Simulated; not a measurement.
# The potential across Se/Mo(110)

A slab of Se/Mo(110) between vacuum on both sides (PBE, 6 × 6 k-points in the plane). The curve is the electrostatic potential energy of an electron, averaged over planes parallel to the surface; zero is the Fermi level.

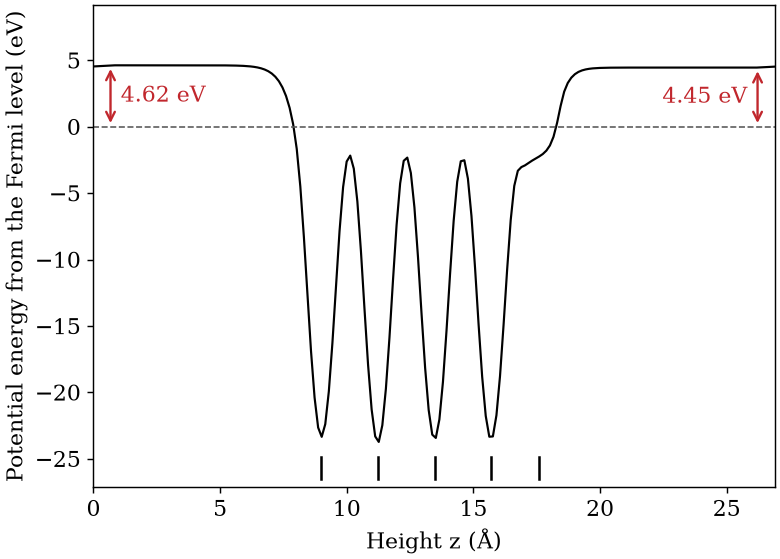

Away from the slab the potential is flat, and its height above the Fermi level is the work function: 4.45 eV on the upper face and 4.62 eV on the lower one. The difference of 0.17 eV is the step that the slab's dipole makes between its two sides. The ticks at the foot mark the five atomic layers, the adsorbate among them, 8.6 Å from the first to the last. There is one Se atom to 14.0 Å² of surface. Se sits on the upper face alone. The lower face is bare. Near the atoms the curve depends on how their cores are smoothed; only its flat parts count here. With so few layers the work function can still change by about a tenth of an eV as the slab grows.

Values given without a source come from calculations.

Run time: 5.5 min on 4 threads of Arm Neoverse V2, shared host (relaxation of atoms and DOS, PBE, Mo8Se, 18 atoms, k-mesh 6×6×1, cutoff 420 eV).
